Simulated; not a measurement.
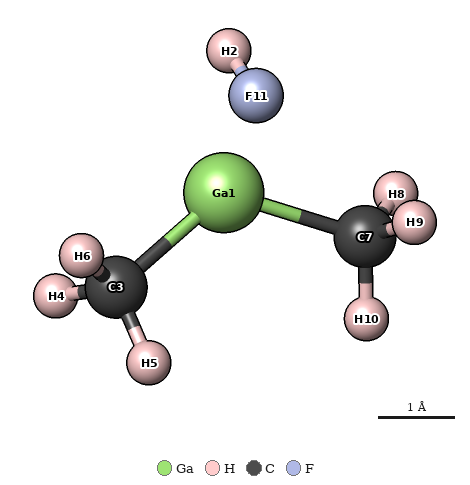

*The starting structure (ball-and-stick view, seen at a tilt; atoms are numbered from 1 in the order of the input). Sticks mark near contacts.*

## Molecular dynamics, with input and output: C₂H₇FGa (part 1 of 3)

C₂H₇FGa, multiplicity 2, computed with UKS PBE/def2-SVP.

It belongs to a series of runs on one base structure; here: dynamics from the highest image of the converged band. Figures and captions count atoms from 1; the log counts them from 0 in places.

## What the program printed
```
Engine: dft, x86_64-unknown-linux-gnu
Functional definition: PBE
  parameter kappa = 0.804
  parameter beta = 0.06672455060314922
  exchange = pbe_x(kappa = kappa, mu = beta*pi^2/3)
  correlation = pbe_c(beta = beta)
1225 factors; their error is unknown
mean field evaluation 1: about -57241.2014 eV, gradient 6.0e1 eV
mean field evaluation 2: about -57202.9353 eV, gradient 9.3e1 eV
mean field evaluation 4: about -57257.8068 eV, gradient 6.0e0 eV
mean field evaluation 8: about -57257.9709 eV, gradient 1.4e-1 eV
mean field evaluation 16: about -57257.9200 eV, gradient 2.3e-4 eV
mean field -57257.91999615 eV, -2104.1897490464 hartree, gradient 4.6e-5 eV, S^2 0.751027; 0 other end points of the search recorded, 0 dependent functions left out
the calculation of the forces begins
reference -57257.92003617 eV, -2104.1897505170 hartree; 30, 29 occupied and 79, 80 virtual orbitals, 1225 factors
md step     0: t =     0.00 fs  T =   100.0 K  F+E_penalty+E_count = -57257.91999615 eV  E_kin = 0.116334 eV  conserved = -57257.80366215 eV  (29 SCF iters)
these checks for a lower state are left out or cut short: starts, cluster_reference, orbital_swaps, neighbouring_geometries, increment
1225 factors; their error is unknown
mean field -57257.91672211 eV, -2104.1896287276 hartree, gradient 1.4e-5 eV, S^2 0.751027; 0 other end points of the search recorded, 0 dependent functions left out
the calculation of the forces begins
reference -57257.91676212 eV, -2104.1896301979 hartree; 30, 29 occupied and 79, 80 virtual orbitals, 1225 factors
md step     1: t =     0.50 fs  T =    97.2 K  F+E_penalty+E_count = -57257.91672211 eV  E_kin = 0.113108 eV  conserved = -57257.80361396 eV  (32 SCF iters)
[... from here on the SCF iterations and repeated set-up lines of each step are left out, up to the last step ...]
md step     2: t =     1.00 fs  T =    89.5 K  F+E_penalty+E_count = -57257.90760333 eV  E_kin = 0.104153 eV  conserved = -57257.80345071 eV  (31 SCF iters)
md step     3: t =     1.50 fs  T =    79.1 K  F+E_penalty+E_count = -57257.89524474 eV  E_kin = 0.092024 eV  conserved = -57257.80322087 eV  (31 SCF iters)
md step     4: t =     2.00 fs  T =    69.0 K  F+E_penalty+E_count = -57257.88326020 eV  E_kin = 0.080255 eV  conserved = -57257.80300478 eV  (31 SCF iters)
md step     5: t =     2.50 fs  T =    62.0 K  F+E_penalty+E_count = -57257.87502419 eV  E_kin = 0.072140 eV  conserved = -57257.80288395 eV  (32 SCF iters)
md step     6: t =     3.00 fs  T =    59.8 K  F+E_penalty+E_count = -57257.87242122 eV  E_kin = 0.069518 eV  conserved = -57257.80290312 eV  (33 SCF iters)
md step     7: t =     3.50 fs  T =    62.0 K  F+E_penalty+E_count = -57257.87516262 eV  E_kin = 0.072115 eV  conserved = -57257.80304800 eV  (33 SCF iters)
md step     8: t =     4.00 fs  T =    66.8 K  F+E_penalty+E_count = -57257.88100033 eV  E_kin = 0.077746 eV  conserved = -57257.80325430 eV  (33 SCF iters)
md step     9: t =     4.50 fs  T =    71.6 K  F+E_penalty+E_count = -57257.88670605 eV  E_kin = 0.083265 eV  conserved = -57257.80344086 eV  (33 SCF iters)
md step    10: t =     5.00 fs  T =    73.7 K  F+E_penalty+E_count = -57257.88932335 eV  E_kin = 0.085779 eV  conserved = -57257.80354455 eV  (33 SCF iters)
md step    11: t =     5.50 fs  T =    71.9 K  F+E_penalty+E_count = -57257.88716340 eV  E_kin = 0.083624 eV  conserved = -57257.80353893 eV  (33 SCF iters)
md step    12: t =     6.00 fs  T =    66.0 K  F+E_penalty+E_count = -57257.88024511 eV  E_kin = 0.076811 eV  conserved = -57257.80343423 eV  (32 SCF iters)
md step    13: t =     6.50 fs  T =    57.5 K  F+E_penalty+E_count = -57257.87015907 eV  E_kin = 0.066892 eV  conserved = -57257.80326673 eV  (32 SCF iters)
md step    14: t =     7.00 fs  T =    48.5 K  F+E_penalty+E_count = -57257.85950659 eV  E_kin = 0.056421 eV  conserved = -57257.80308584 eV  (32 SCF iters)
md step    15: t =     7.50 fs  T =    41.4 K  F+E_penalty+E_count = -57257.85111841 eV  E_kin = 0.048176 eV  conserved = -57257.80294200 eV  (25 SCF iters)
md step    16: t =     8.00 fs  T =    38.1 K  F+E_penalty+E_count = -57257.84725392 eV  E_kin = 0.044379 eV  conserved = -57257.80287492 eV  (26 SCF iters)
md step    17: t =     8.50 fs  T =    39.6 K  F+E_penalty+E_count = -57257.84896720 eV  E_kin = 0.046063 eV  conserved = -57257.80290461 eV  (26 SCF iters)
md step    18: t =     9.00 fs  T =    45.4 K  F+E_penalty+E_count = -57257.85579019 eV  E_kin = 0.052764 eV  conserved = -57257.80302576 eV  (31 SCF iters)
md step    19: t =     9.50 fs  T =    53.8 K  F+E_penalty+E_count = -57257.86581972 eV  E_kin = 0.062612 eV  conserved = -57257.80320816 eV  (26 SCF iters)
md step    20: t =    10.00 fs  T =    62.6 K  F+E_penalty+E_count = -57257.87619884 eV  E_kin = 0.072795 eV  conserved = -57257.80340377 eV  (33 SCF iters)
md step    21: t =    10.50 fs  T =    69.0 K  F+E_penalty+E_count = -57257.88388172 eV  E_kin = 0.080324 eV  conserved = -57257.80355778 eV  (33 SCF iters)
md step    22: t =    11.00 fs  T =    71.2 K  F+E_penalty+E_count = -57257.88650004 eV  E_kin = 0.082877 eV  conserved = -57257.80362259 eV  (32 SCF iters)
md step    23: t =    11.50 fs  T =    68.4 K  F+E_penalty+E_count = -57257.88310748 eV  E_kin = 0.079536 eV  conserved = -57257.80357197 eV  (33 SCF iters)
md step    24: t =    12.00 fs  T =    61.2 K  F+E_penalty+E_count = -57257.87457199 eV  E_kin = 0.071158 eV  conserved = -57257.80341425 eV  (32 SCF iters)
md step    25: t =    12.50 fs  T =    51.8 K  F+E_penalty+E_count = -57257.86342010 eV  E_kin = 0.060223 eV  conserved = -57257.80319738 eV  (33 SCF iters)
md step    26: t =    13.00 fs  T =    43.0 K  F+E_penalty+E_count = -57257.85306999 eV  E_kin = 0.050072 eV  conserved = -57257.80299826 eV  (26 SCF iters)
md step    27: t =    13.50 fs  T =    37.6 K  F+E_penalty+E_count = -57257.84663467 eV  E_kin = 0.043741 eV  conserved = -57257.80289349 eV  (25 SCF iters)
md step    28: t =    14.00 fs  T =    36.8 K  F+E_penalty+E_count = -57257.84574642 eV  E_kin = 0.042823 eV  conserved = -57257.80292360 eV  (24 SCF iters)
md step    29: t =    14.50 fs  T =    40.3 K  F+E_penalty+E_count = -57257.84993958 eV  E_kin = 0.046867 eV  conserved = -57257.80307218 eV  (25 SCF iters)
md step    30: t =    15.00 fs  T =    46.1 K  F+E_penalty+E_count = -57257.85689887 eV  E_kin = 0.053624 eV  conserved = -57257.80327530 eV  (26 SCF iters)
md step    31: t =    15.50 fs  T =    51.6 K  F+E_penalty+E_count = -57257.86343607 eV  E_kin = 0.059982 eV  conserved = -57257.80345372 eV  (26 SCF iters)
md step    32: t =    16.00 fs  T =    54.3 K  F+E_penalty+E_count = -57257.86671476 eV  E_kin = 0.063168 eV  conserved = -57257.80354690 eV  (32 SCF iters)
md step    33: t =    16.50 fs  T =    53.0 K  F+E_penalty+E_count = -57257.86520581 eV  E_kin = 0.061675 eV  conserved = -57257.80353127 eV  (32 SCF iters)
md step    34: t =    17.00 fs  T =    47.8 K  F+E_penalty+E_count = -57257.85908153 eV  E_kin = 0.055662 eV  conserved = -57257.80341991 eV  (32 SCF iters)
md step    35: t =    17.50 fs  T =    40.2 K  F+E_penalty+E_count = -57257.85003417 eV  E_kin = 0.046783 eV  conserved = -57257.80325124 eV  (27 SCF iters)
md step    36: t =    18.00 fs  T =    32.3 K  F+E_penalty+E_count = -57257.84068365 eV  E_kin = 0.037609 eV  conserved = -57257.80307467 eV  (25 SCF iters)
md step    37: t =    18.50 fs  T =    26.5 K  F+E_penalty+E_count = -57257.83379770 eV  E_kin = 0.030860 eV  conserved = -57257.80293764 eV  (25 SCF iters)
md step    38: t =    19.00 fs  T =    24.6 K  F+E_penalty+E_count = -57257.83153481 eV  E_kin = 0.028660 eV  conserved = -57257.80287526 eV  (26 SCF iters)
md step    39: t =    19.50 fs  T =    27.5 K  F+E_penalty+E_count = -57257.83488099 eV  E_kin = 0.031978 eV  conserved = -57257.80290316 eV  (26 SCF iters)
md step    40: t =    20.00 fs  T =    34.7 K  F+E_penalty+E_count = -57257.84339822 eV  E_kin = 0.040384 eV  conserved = -57257.80301437 eV  (31 SCF iters)
md step    41: t =    20.50 fs  T =    44.8 K  F+E_penalty+E_count = -57257.85533506 eV  E_kin = 0.052154 eV  conserved = -57257.80318103 eV  (26 SCF iters)
md step    42: t =    21.00 fs  T =    55.6 K  F+E_penalty+E_count = -57257.86807205 eV  E_kin = 0.064712 eV  conserved = -57257.80336043 eV  (26 SCF iters)
md step    43: t =    21.50 fs  T =    64.7 K  F+E_penalty+E_count = -57257.87880322 eV  E_kin = 0.075299 eV  conserved = -57257.80350441 eV  (33 SCF iters)
md step    44: t =    22.00 fs  T =    70.3 K  F+E_penalty+E_count = -57257.88530192 eV  E_kin = 0.081732 eV  conserved = -57257.80357028 eV  (33 SCF iters)
md step    45: t =    22.50 fs  T =    71.4 K  F+E_penalty+E_count = -57257.88658760 eV  E_kin = 0.083054 eV  conserved = -57257.80353372 eV  (33 SCF iters)
md step    46: t =    23.00 fs  T =    68.7 K  F+E_penalty+E_count = -57257.88329141 eV  E_kin = 0.079891 eV  conserved = -57257.80340062 eV  (33 SCF iters)
md step    47: t =    23.50 fs  T =    63.9 K  F+E_penalty+E_count = -57257.87753974 eV  E_kin = 0.074327 eV  conserved = -57257.80321295 eV  (33 SCF iters)
md step    48: t =    24.00 fs  T =    59.5 K  F+E_penalty+E_count = -57257.87228109 eV  E_kin = 0.069241 eV  conserved = -57257.80304010 eV  (33 SCF iters)
md step    49: t =    24.50 fs  T =    57.8 K  F+E_penalty+E_count = -57257.87020556 eV  E_kin = 0.067253 eV  conserved = -57257.80295290 eV  (27 SCF iters)
md step    50: t =    25.00 fs  T =    59.9 K  F+E_penalty+E_count = -57257.87266383 eV  E_kin = 0.069675 eV  conserved = -57257.80298900 eV  (27 SCF iters)
md step    51: t =    25.50 fs  T =    65.3 K  F+E_penalty+E_count = -57257.87909603 eV  E_kin = 0.075963 eV  conserved = -57257.80313261 eV  (27 SCF iters)
md step    52: t =    26.00 fs  T =    72.2 K  F+E_penalty+E_count = -57257.88727304 eV  E_kin = 0.083951 eV  conserved = -57257.80332254 eV  (33 SCF iters)
md step    53: t =    26.50 fs  T =    78.0 K  F+E_penalty+E_count = -57257.89423008 eV  E_kin = 0.090747 eV  conserved = -57257.80348338 eV  (31 SCF iters)
md step    54: t =    27.00 fs  T =    80.7 K  F+E_penalty+E_count = -57257.89742696 eV  E_kin = 0.093868 eV  conserved = -57257.80355944 eV  (31 SCF iters)
md step    55: t =    27.50 fs  T =    79.2 K  F+E_penalty+E_count = -57257.89562387 eV  E_kin = 0.092092 eV  conserved = -57257.80353214 eV  (32 SCF iters)
md step    56: t =    28.00 fs  T =    73.7 K  F+E_penalty+E_count = -57257.88919130 eV  E_kin = 0.085772 eV  conserved = -57257.80341915 eV  (31 SCF iters)
md step    57: t =    28.50 fs  T =    65.8 K  F+E_penalty+E_count = -57257.87985927 eV  E_kin = 0.076599 eV  conserved = -57257.80326020 eV  (33 SCF iters)
md step    58: t =    29.00 fs  T =    57.6 K  F+E_penalty+E_count = -57257.87010454 eV  E_kin = 0.067003 eV  conserved = -57257.80310167 eV  (33 SCF iters)
md step    59: t =    29.50 fs  T =    51.1 K  F+E_penalty+E_count = -57257.86241821 eV  E_kin = 0.059434 eV  conserved = -57257.80298441 eV  (27 SCF iters)
md step    60: t =    30.00 fs  T =    47.9 K  F+E_penalty+E_count = -57257.85865503 eV  E_kin = 0.055720 eV  conserved = -57257.80293510 eV  (27 SCF iters)
md step    61: t =    30.50 fs  T =    48.7 K  F+E_penalty+E_count = -57257.85959930 eV  E_kin = 0.056636 eV  conserved = -57257.80296310 eV  (31 SCF iters)
md step    62: t =    31.00 fs  T =    53.1 K  F+E_penalty+E_count = -57257.86481218 eV  E_kin = 0.061753 eV  conserved = -57257.80305949 eV  (26 SCF iters)
md step    63: t =    31.50 fs  T =    59.8 K  F+E_penalty+E_count = -57257.87277455 eV  E_kin = 0.069575 eV  conserved = -57257.80319925 eV  (33 SCF iters)
md step    64: t =    32.00 fs  T =    67.0 K  F+E_penalty+E_count = -57257.88128835 eV  E_kin = 0.077942 eV  conserved = -57257.80334635 eV  (33 SCF iters)
md step    65: t =    32.50 fs  T =    72.7 K  F+E_penalty+E_count = -57257.88805475 eV  E_kin = 0.084594 eV  conserved = -57257.80346077 eV  (33 SCF iters)
md step    66: t =    33.00 fs  T =    75.5 K  F+E_penalty+E_count = -57257.89130932 eV  E_kin = 0.087802 eV  conserved = -57257.80350778 eV  (33 SCF iters)
md step    67: t =    33.50 fs  T =    74.7 K  F+E_penalty+E_count = -57257.89036420 eV  E_kin = 0.086896 eV  conserved = -57257.80346843 eV  (33 SCF iters)
md step    68: t =    34.00 fs  T =    70.9 K  F+E_penalty+E_count = -57257.88588874 eV  E_kin = 0.082539 eV  conserved = -57257.80335001 eV  (32 SCF iters)
md step    69: t =    34.50 fs  T =    65.8 K  F+E_penalty+E_count = -57257.87977525 eV  E_kin = 0.076585 eV  conserved = -57257.80318998 eV  (33 SCF iters)
md step    70: t =    35.00 fs  T =    61.4 K  F+E_penalty+E_count = -57257.87453582 eV  E_kin = 0.071487 eV  conserved = -57257.80304868 eV  (33 SCF iters)
md step    71: t =    35.50 fs  T =    59.6 K  F+E_penalty+E_count = -57257.87236697 eV  E_kin = 0.069382 eV  conserved = -57257.80298536 eV  (27 SCF iters)
md step    72: t =    36.00 fs  T =    61.2 K  F+E_penalty+E_count = -57257.87424314 eV  E_kin = 0.071214 eV  conserved = -57257.80302959 eV  (27 SCF iters)
md step    73: t =    36.50 fs  T =    65.6 K  F+E_penalty+E_count = -57257.87947065 eV  E_kin = 0.076306 eV  conserved = -57257.80316446 eV  (27 SCF iters)
md step    74: t =    37.00 fs  T =    71.0 K  F+E_penalty+E_count = -57257.88594690 eV  E_kin = 0.082612 eV  conserved = -57257.80333464 eV  (32 SCF iters)
md step    75: t =    37.50 fs  T =    75.2 K  F+E_penalty+E_count = -57257.89100447 eV  E_kin = 0.087530 eV  conserved = -57257.80347416 eV  (32 SCF iters)
md step    76: t =    38.00 fs  T =    76.4 K  F+E_penalty+E_count = -57257.89242759 eV  E_kin = 0.088892 eV  conserved = -57257.80353559 eV  (32 SCF iters)
md step    77: t =    38.50 fs  T =    73.7 K  F+E_penalty+E_count = -57257.88919832 eV  E_kin = 0.085693 eV  conserved = -57257.80350523 eV  (32 SCF iters)
md step    78: t =    39.00 fs  T =    67.3 K  F+E_penalty+E_count = -57257.88173052 eV  E_kin = 0.078329 eV  conserved = -57257.80340112 eV  (31 SCF iters)
md step    79: t =    39.50 fs  T =    58.8 K  F+E_penalty+E_count = -57257.87160952 eV  E_kin = 0.068349 eV  conserved = -57257.80326016 eV  (33 SCF iters)
md step    80: t =    40.00 fs  T =    49.8 K  F+E_penalty+E_count = -57257.86102669 eV  E_kin = 0.057903 eV  conserved = -57257.80312338 eV  (27 SCF iters)
md step    81: t =    40.50 fs  T =    42.2 K  F+E_penalty+E_count = -57257.85213765 eV  E_kin = 0.049114 eV  conserved = -57257.80302325 eV  (26 SCF iters)
md step    82: t =    41.00 fs  T =    37.4 K  F+E_penalty+E_count = -57257.84652944 eV  E_kin = 0.043549 eV  conserved = -57257.80298036 eV  (31 SCF iters)
md step    83: t =    41.50 fs  T =    36.0 K  F+E_penalty+E_count = -57257.84488751 eV  E_kin = 0.041887 eV  conserved = -57257.80300038 eV  (25 SCF iters)
md step    84: t =    42.00 fs  T =    37.7 K  F+E_penalty+E_count = -57257.84689999 eV  E_kin = 0.043825 eV  conserved = -57257.80307506 eV  (26 SCF iters)
md step    85: t =    42.50 fs  T =    41.4 K  F+E_penalty+E_count = -57257.85138838 eV  E_kin = 0.048204 eV  conserved = -57257.80318436 eV  (27 SCF iters)
md step    86: t =    43.00 fs  T =    45.8 K  F+E_penalty+E_count = -57257.85663163 eV  E_kin = 0.053332 eV  conserved = -57257.80329965 eV  (27 SCF iters)
md step    87: t =    43.50 fs  T =    49.4 K  F+E_penalty+E_count = -57257.86082730 eV  E_kin = 0.057439 eV  conserved = -57257.80338862 eV  (33 SCF iters)
md step    88: t =    44.00 fs  T =    50.9 K  F+E_penalty+E_count = -57257.86260487 eV  E_kin = 0.059182 eV  conserved = -57257.80342281 eV  (33 SCF iters)
md step    89: t =    44.50 fs  T =    49.9 K  F+E_penalty+E_count = -57257.86147126 eV  E_kin = 0.058085 eV  conserved = -57257.80338628 eV  (33 SCF iters)
md step    90: t =    45.00 fs  T =    47.1 K  F+E_penalty+E_count = -57257.85804474 eV  E_kin = 0.054759 eV  conserved = -57257.80328527 eV  (33 SCF iters)
md step    91: t =    45.50 fs  T =    43.7 K  F+E_penalty+E_count = -57257.85393667 eV  E_kin = 0.050784 eV  conserved = -57257.80315265 eV  (27 SCF iters)
md step    92: t =    46.00 fs  T =    41.4 K  F+E_penalty+E_count = -57257.85122520 eV  E_kin = 0.048184 eV  conserved = -57257.80304097 eV  (27 SCF iters)
md step    93: t =    46.50 fs  T =    41.8 K  F+E_penalty+E_count = -57257.85164112 eV  E_kin = 0.048640 eV  conserved = -57257.80300158 eV  (26 SCF iters)
md step    94: t =    47.00 fs  T =    45.3 K  F+E_penalty+E_count = -57257.85578702 eV  E_kin = 0.052729 eV  conserved = -57257.80305823 eV  (25 SCF iters)
md step    95: t =    47.50 fs  T =    51.2 K  F+E_penalty+E_count = -57257.86278369 eV  E_kin = 0.059592 eV  conserved = -57257.80319190 eV  (25 SCF iters)
md step    96: t =    48.00 fs  T =    57.8 K  F+E_penalty+E_count = -57257.87056492 eV  E_kin = 0.067216 eV  conserved = -57257.80334867 eV  (26 SCF iters)
md step    97: t =    48.50 fs  T =    62.9 K  F+E_penalty+E_count = -57257.87669908 eV  E_kin = 0.073232 eV  conserved = -57257.80346688 eV  (31 SCF iters)
md step    98: t =    49.00 fs  T =    65.2 K  F+E_penalty+E_count = -57257.87933310 eV  E_kin = 0.075827 eV  conserved = -57257.80350597 eV  (32 SCF iters)
md step    99: t =    49.50 fs  T =    63.9 K  F+E_penalty+E_count = -57257.87782509 eV  E_kin = 0.074364 eV  conserved = -57257.80346079 eV  (32 SCF iters)
md step   100: t =    50.00 fs  T =    59.7 K  F+E_penalty+E_count = -57257.87284173 eV  E_kin = 0.069485 eV  conserved = -57257.80335677 eV  (31 SCF iters)
md step   101: t =    50.50 fs  T =    53.9 K  F+E_penalty+E_count = -57257.86597911 eV  E_kin = 0.062745 eV  conserved = -57257.80323408 eV  (26 SCF iters)
md step   102: t =    51.00 fs  T =    48.2 K  F+E_penalty+E_count = -57257.85914672 eV  E_kin = 0.056017 eV  conserved = -57257.80313006 eV  (26 SCF iters)
md step   103: t =    51.50 fs  T =    43.8 K  F+E_penalty+E_count = -57257.85398081 eV  E_kin = 0.050912 eV  conserved = -57257.80306858 eV  (25 SCF iters)
md step   104: t =    52.00 fs  T =    41.6 K  F+E_penalty+E_count = -57257.85145729 eV  E_kin = 0.048399 eV  conserved = -57257.80305785 eV  (31 SCF iters)
md step   105: t =    52.50 fs  T =    41.8 K  F+E_penalty+E_count = -57257.85174949 eV  E_kin = 0.048656 eV  conserved = -57257.80309333 eV  (25 SCF iters)
md step   106: t =    53.00 fs  T =    44.0 K  F+E_penalty+E_count = -57257.85429352 eV  E_kin = 0.051132 eV  conserved = -57257.80316130 eV  (25 SCF iters)
md step   107: t =    53.50 fs  T =    47.1 K  F+E_penalty+E_count = -57257.85800324 eV  E_kin = 0.054760 eV  conserved = -57257.80324369 eV  (25 SCF iters)
md step   108: t =    54.00 fs  T =    50.1 K  F+E_penalty+E_count = -57257.86157640 eV  E_kin = 0.058258 eV  conserved = -57257.80331803 eV  (25 SCF iters)
md step   109: t =    54.50 fs  T =    52.0 K  F+E_penalty+E_count = -57257.86385331 eV  E_kin = 0.060491 eV  conserved = -57257.80336253 eV  (32 SCF iters)
md step   110: t =    55.00 fs  T =    52.3 K  F+E_penalty+E_count = -57257.86416335 eV  E_kin = 0.060803 eV  conserved = -57257.80336038 eV  (33 SCF iters)
md step   111: t =    55.50 fs  T =    51.0 K  F+E_penalty+E_count = -57257.86258131 eV  E_kin = 0.059275 eV  conserved = -57257.80330658 eV  (33 SCF iters)
md step   112: t =    56.00 fs  T =    48.8 K  F+E_penalty+E_count = -57257.85999310 eV  E_kin = 0.056780 eV  conserved = -57257.80321321 eV  (32 SCF iters)
md step   113: t =    56.50 fs  T =    47.1 K  F+E_penalty+E_count = -57257.85788762 eV  E_kin = 0.054776 eV  conserved = -57257.80311120 eV  (27 SCF iters)
md step   114: t =    57.00 fs  T =    47.1 K  F+E_penalty+E_count = -57257.85786427 eV  E_kin = 0.054822 eV  conserved = -57257.80304222 eV  (27 SCF iters)
md step   115: t =    57.50 fs  T =    49.8 K  F+E_penalty+E_count = -57257.86098874 eV  E_kin = 0.057948 eV  conserved = -57257.80304092 eV  (27 SCF iters)
```

The PBE/def2-SVP dynamics run behind this (11 atoms in its input) took 2.4 min on 4 threads of AMD EPYC 9R45 (Zen 5), with a peak memory of 0.2 GiB. Command: `dft run input.yaml --threads 4 --pin off --max-ram 5120MiB --backend cpu --events-out ev --progress --plain --runs-dir out`. The host was shared with other jobs. The program was a development build.
